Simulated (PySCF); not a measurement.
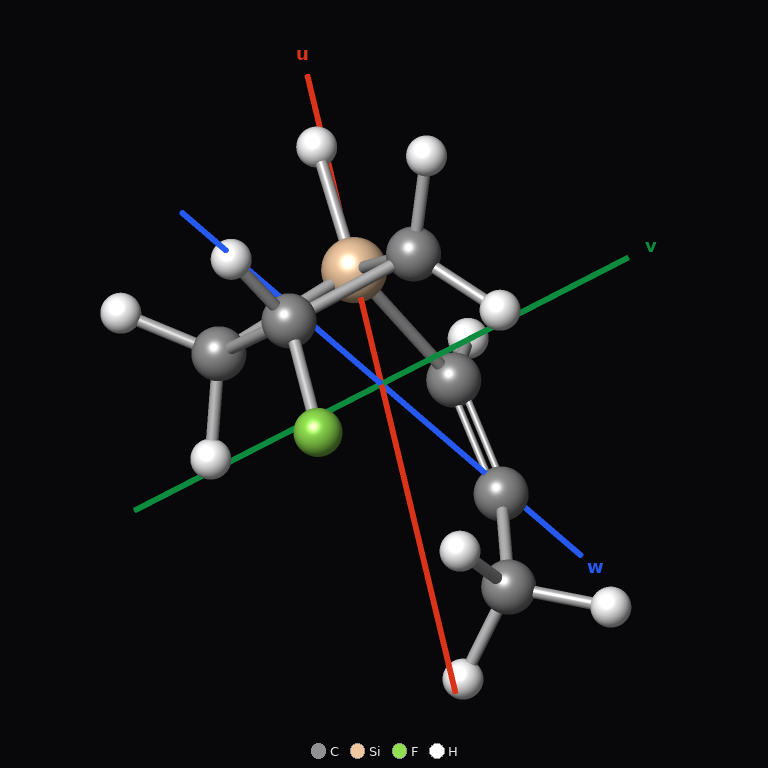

The lines u, v and w are the principal axes of the g tensor. The species is neutral and a spin doublet. The geometry was computed by an optimisation with GFN2-xTB. No frequency run is at hand to confirm it as a minimum. Method: UKS B3LYP, pcH-1 on C F H Si, non-relativistic, mean-field spin-orbit, GIAO (PySCF 2.14.0).

Along which axis does g lie farthest from the free-electron value?

Answer. Along u: the shift is −841 ppm.

Give the principal values and shifts.

| axis | g | shift (ppm) |
| --- | --- | --- |
| u | 2.00148 | −841 |
| v | 2.00292 | 600 |
| w | 2.00211 | −213 |

The geometry is semi-empirical. Around Si such bond lengths and angles can be off by a tenth of an ångström or more and by several degrees, and values that hang on the shape move with them.

Time and hardware: the PySCF run behind this (18 atoms in its input) took 2.2 min of wall time on one thread of Arm Neoverse V2, with a peak memory of 0.98 GiB. The host was shared with other jobs.
